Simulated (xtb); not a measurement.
**Energy and gradient calculation, with input and output: C5H12Si (charge +1)**

C5H12Si, charge +1, multiplicity 2, computed with GFN1-xTB (xtb 6.7.1).

The geometry is that of the parent species in another charge or spin state. The geometry comes from this level: GFN2-xTB.

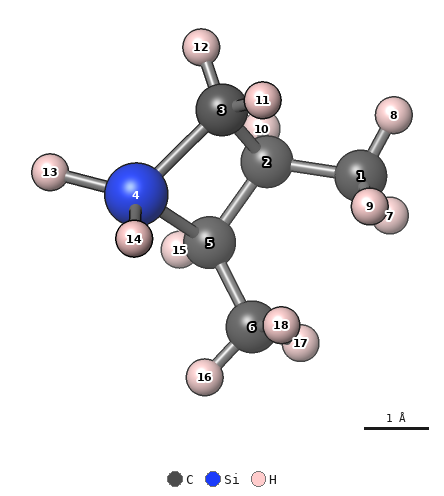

**Figure 1.** The structure as given in the input (ball-and-stick view, seen at a tilt; atoms are numbered from 1 in the order of the input). Bond lengths as drawn: C–C 1.52 to 1.56 Å, C–H 1.09 Å, C–Si 1.91 to 1.92 Å and H–Si 1.46 Å.

Results in brief

| quantity | value |
| --- | --- |
| outcome | converged |
| electrons treated | 35 |
| total energy | −18.367140 hartree |
| dispersion energy | −0.007619 hartree |
| basis functions | 54 |
| largest force | 2.332 eV/Å |
| hardware | 1 thread of Intel Xeon (Sapphire Rapids), 192 GiB of memory available, shared host |
| peak memory | 0.068 GiB |

The input (coord)
```
$coord
     -0.913436916860     -2.945988541985     -1.629643118094  c
     -0.407595027821     -0.120262170571     -1.722768821515  c
      2.434817625274      0.511681142765     -2.002618363311  c
      2.366579614914      2.675493144506      0.877229764313  si
     -1.023305593746      1.396583195143      0.726429619567  c
     -1.949762723605     -0.107638800059      2.996765482954  c
     -2.910442793581     -3.332229664598     -1.329743582115  h
     -0.356421244366     -3.807117839716     -3.414376059235  h
      0.162573138502     -3.838940827655     -0.124192800910  h
     -1.473986377208      0.669340993342     -3.307398663320  h
      3.618768836875     -1.159517052809     -1.808751360186  h
      2.901447697228      1.375456057070     -3.809026463102  h
      2.683033151744      5.384377749635      0.420804213432  h
      3.871670884133      1.875080747160      3.055328095556  h
     -2.443812721627      2.840768591366      0.321801461763  h
     -2.223527347280      1.156890333496      4.596513133756  h
     -3.746400939332     -1.031110162641      2.600735579016  h
     -0.590199263243     -1.542847997189      3.552911881431  h
$end
```

Launch command:
```bash
xtb -c 1 --uhf 1 --grad --gfn 1 -- coord > out.txt 2> xtb.err
```

What the program printed
```
* xtb version 6.7.1
   ID    Z sym.   atoms
    1    6 c      1-3, 5, 6
    2   14 si     4
    3    1 h      7-18

           -------------------------------------------------
          |                Calculation Setup                |
           -------------------------------------------------

          program call               : xtb -c 1 --uhf 1 --grad --gfn 1 -- coord
          coordinate file            : coord
          omp threads                :                     1

molecular fragmentation (1/2 indicates fragments):
111111111211121111
# atoms in fragment 1/2:    16     2
 fragment masses (1/2) :       98.22        2.02
CMA distance (Bohr)    :   1.066
constraining FC (au)   :  0.0500

           -------------------------------------------------
          |                 G F N 1 - x T B                 |
           -------------------------------------------------

      * Hamiltonian:
        H0-scaling (s, p, d)           1.850000    2.250000    2.000000
        zeta-weighting                 0.000000
      * Dispersion:
        s8                             2.400000
        a1                             0.630000
        a2                             5.000000
        s9                             0.000000
      * Repulsion:
        kExp                           1.500000
        rExp                           1.000000
      * Coulomb:
        alpha                          2.000000
        third order                    atomic
        anisotropic                    false
      * Halogen bond correction:
        rad-scale                      1.300000
        damping                        0.440000

          ...................................................
          :                      SETUP                      :
          :.................................................:
          :  # basis functions                  54          :
          :  # atomic orbitals                  53          :
          :  # shells                           37          :
          :  # electrons                        35          :
          :  # halogen bonds                     0          :
          :  max. iterations                   250          :
          :  Hamiltonian                  GFN1-xTB          :
          :  restarted?                      false          :
          :  GBSA solvation                  false          :
          :  PC potential                    false          :
          :  electronic temp.          300.0000000     K    :
          :  accuracy                    1.0000000          :
          :  -> integral cutoff          0.2500000E+02      :
          :  -> integral neglect         0.1000000E-07      :
          :  -> SCF convergence          0.1000000E-05 Eh   :
          :  -> wf. convergence          0.2000000E-04 e    :
          :  Broyden damping             0.4000000          :
          :  net charge                          1          :
          :  unpaired electrons                  1          :
          ...................................................

 iter      E             dE          RMSdq      gap      omega  full diag
   1    -18.5616940 -0.185617E+02  0.770E+00    5.57       0.0  T
   2    -18.6016787 -0.399847E-01  0.465E+00    5.51       1.0  T
   3    -18.5730056  0.286730E-01  0.160E+00    4.93       1.0  T
   4    -18.6082084 -0.352027E-01  0.541E-01    5.33       1.0  T
   5    -18.6033128  0.489559E-02  0.571E-01    5.51       1.0  T
   6    -18.6083598 -0.504706E-02  0.445E-01    5.35       1.0  T
   7    -18.6118947 -0.353489E-02  0.198E-01    5.41       1.0  T
   8    -18.6123371 -0.442404E-03  0.142E-01    5.44       1.0  T
   9    -18.6128018 -0.464721E-03  0.787E-03    5.46       3.0  T
  10    -18.6127903  0.115331E-04  0.229E-02    5.46       1.0  T
  11    -18.6128022 -0.119025E-04  0.127E-03    5.46      18.6  T
  12    -18.6128023 -0.511380E-07  0.166E-04    5.46     142.1  T
  13    -18.6128022  0.114921E-07  0.682E-04    5.46      34.6  T
  14    -18.6128023 -0.116078E-07  0.353E-05    5.46     666.9  T

   *** convergence criteria satisfied after 14 iterations ***

         #    Occupation            Energy/Eh            Energy/eV
      -------------------------------------------------------------
         1        2.0000           -0.8623018             -23.4644
       ...           ...                  ...                  ...
        12        2.0000           -0.6786667             -18.4675
        13        2.0000           -0.6708237             -18.2540
        14        2.0000           -0.6513768             -17.7249
        15        2.0000           -0.6443665             -17.5341
        16        2.0000           -0.6411518             -17.4466
        17        1.9381           -0.6143738             -16.7180
        18        1.0619           -0.6092093             -16.5774 (HOMO)
        19                         -0.4084512             -11.1145 (LUMO)
        20                         -0.3766702             -10.2497
        21                         -0.3446585              -9.3786
        22                         -0.3188372              -8.6760
        23                         -0.3066458              -8.3443
       ...                                ...                  ...
        53                          1.2797640              34.8242
      -------------------------------------------------------------
                  HL-Gap            0.2007581 Eh            5.4629 eV
             Fermi-level           -0.5603109 Eh          -15.2468 eV

 SCC (total)                   0 d,  0 h,  0 min,  0.019 sec
 SCC setup                      ...        0 min,  0.000 sec (  0.564%)
 Dispersion                     ...        0 min,  0.000 sec (  0.294%)
 classical contributions        ...        0 min,  0.000 sec (  0.128%)
 integral evaluation            ...        0 min,  0.004 sec ( 21.862%)
 iterations                     ...        0 min,  0.006 sec ( 30.721%)
 molecular gradient             ...        0 min,  0.009 sec ( 45.448%)
 printout                       ...        0 min,  0.000 sec (  0.939%)

         :::::::::::::::::::::::::::::::::::::::::::::::::::::
         ::                     SUMMARY                     ::
         :::::::::::::::::::::::::::::::::::::::::::::::::::::
         :: total energy             -18.367140169898 Eh    ::
         :: gradient norm              0.062564694502 Eh/a0 ::
         :: HOMO-LUMO gap              5.462907180380 eV    ::
         ::.................................................::
         :: SCC energy               -18.612802256735 Eh    ::
         :: -> electrostatic           0.090990832962 Eh    ::
         :: repulsion energy           0.253280886782 Eh    ::
         :: dispersion energy         -0.007618799946 Eh    ::
         :: halogen bond corr.         0.000000000000 Eh    ::
         :: add. restraining           0.000000000000 Eh    ::
         :: total charge               1.000000000000 e     ::
         :::::::::::::::::::::::::::::::::::::::::::::::::::::

           -------------------------------------------------
          |                Property Printout                |
           -------------------------------------------------

    * Orbital Energies and Occupations

         #    Occupation            Energy/Eh            Energy/eV
      -------------------------------------------------------------
         1        2.0000           -0.8623018             -23.4644
       ...           ...                  ...                  ...
         6        2.0000           -0.7578139             -20.6212
         7        2.0000           -0.7453011             -20.2807
         8        2.0000           -0.7177520             -19.5310
         9        2.0000           -0.7079801             -19.2651
        10        2.0000           -0.7049818             -19.1835
        11        2.0000           -0.6849966             -18.6397
        12        2.0000           -0.6786667             -18.4675
        13        2.0000           -0.6708237             -18.2540
        14        2.0000           -0.6513768             -17.7249
        15        2.0000           -0.6443665             -17.5341
        16        2.0000           -0.6411518             -17.4466
        17        1.9381           -0.6143738             -16.7180
        18        1.0619           -0.6092093             -16.5774 (HOMO)
        19                         -0.4084512             -11.1145 (LUMO)
        20                         -0.3766702             -10.2497
        21                         -0.3446585              -9.3786
        22                         -0.3188372              -8.6760
        23                         -0.3066458              -8.3443
        24                         -0.2856053              -7.7717
        25                         -0.2781926              -7.5700
        26                         -0.2663170              -7.2469
        27                         -0.2506555              -6.8207
        28                         -0.2396317              -6.5207
        29                         -0.2350546              -6.3962
       ...                                ...                  ...
        53                          1.2797640              34.8242
      -------------------------------------------------------------
                  HL-Gap            0.2007581 Eh            5.4629 eV
             Fermi-level           -0.5603109 Eh          -15.2468 eV

  Mulliken/CM5 charges         n(s)   n(p)   n(d)
     1c    -0.09608 -0.24616   1.017  3.079  0.000
     2c     0.00776 -0.05268   1.065  2.927  0.000
     3c    -0.10926 -0.17852   1.048  3.061  0.000
     4si    0.46994  0.20584   1.373  1.551  0.606
     5c    -0.00956 -0.04119   1.101  2.908  0.000
     6c    -0.07067 -0.21751   1.021  3.050  0.000
     7h     0.06258  0.11520   0.937  0.000  0.000
     8h     0.07184  0.12407   0.928  0.000  0.000
     9h     0.04963  0.10343   0.950  0.000  0.000
    10h     0.06845  0.12719   0.932  0.000  0.000
    11h     0.10199  0.16005   0.898  0.000  0.000
    12h     0.10295  0.15961   0.897  0.000  0.000
    13h    -0.00115  0.08405   1.001  0.000  0.000
    14h    -0.00554  0.07980   1.006  0.000  0.000
    15h     0.10455  0.16484   0.895  0.000  0.000
    16h     0.07554  0.12818   0.924  0.000  0.000
    17h     0.10474  0.15720   0.895  0.000  0.000
    18h     0.07228  0.12660   0.928  0.000  0.000

Wiberg/Mayer (AO) data.
largest (>0.10) Wiberg bond orders for each atom

 ---------------------------------------------------------------------------
     #   Z sym  total        # sym  WBO       # sym  WBO       # sym  WBO
 ---------------------------------------------------------------------------
     1   6 c    3.984 --     2 c    1.012     9 h    0.977     7 h    0.975
                             8 h    0.974
     2   6 c    3.966 --     1 c    1.012     5 c    0.962    10 h    0.956
                             3 c    0.921
     3   6 c    3.887 --     4 si   0.929     2 c    0.921    12 h    0.916
                            11 h    0.910
     4  14 si   3.794 --     3 c    0.929    14 h    0.903    13 h    0.902
                             5 c    0.707
     5   6 c    3.791 --     6 c    1.023     2 c    0.962    15 h    0.908
                             4 si   0.707
     6   6 c    3.977 --     5 c    1.023    16 h    0.974    18 h    0.959
                            17 h    0.913
     7   1 h    0.995 --     1 c    0.975
     8   1 h    0.995 --     1 c    0.974
     9   1 h    0.996 --     1 c    0.977
    10   1 h    0.995 --     2 c    0.956
    11   1 h    0.988 --     3 c    0.910
    12   1 h    0.987 --     3 c    0.916
    13   1 h    0.988 --     4 si   0.902
    14   1 h    0.988 --     4 si   0.903
    15   1 h    0.989 --     5 c    0.908
    16   1 h    0.994 --     6 c    0.974
    17   1 h    0.984 --     6 c    0.913
    18   1 h    0.996 --     6 c    0.959
 ---------------------------------------------------------------------------

Topologies differ in total number of bonds
Writing topology from bond orders to xtbtopo.mol

 dipole moment from electron density (au)
     X       Y       Z
   0.3359   1.0632   0.2764  total (Debye):    2.920

           -------------------------------------------------
          | TOTAL ENERGY              -18.367140169898 Eh   |
          | GRADIENT NORM               0.062564694502 Eh/α |
          | HOMO-LUMO GAP               5.462907180380 eV   |
           -------------------------------------------------

------------------------------------------------------------------------
------------------------------------------------------------------------
 total:
 *  cpu-time:     0 d,  0 h,  0 min,  0.027 sec
 * ratio c/w:     1.000 speedup
 SCF:
 *  cpu-time:     0 d,  0 h,  0 min,  0.019 sec
 * ratio c/w:     1.000 speedup
```

Standard error
```
normal termination of xtb
```

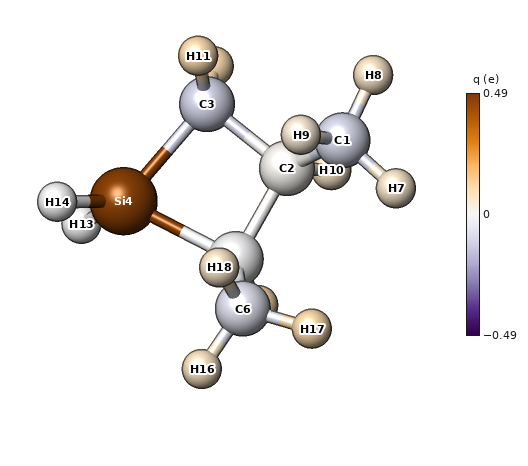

**Figure 2.** Mulliken charges, as the colour of each atom (ball-and-stick view, seen at a tilt; atoms are numbered from 1 in the order of the input). By element: C −0.11 to +0.01, Si +0.47 and H −0.01 to +0.10 e.
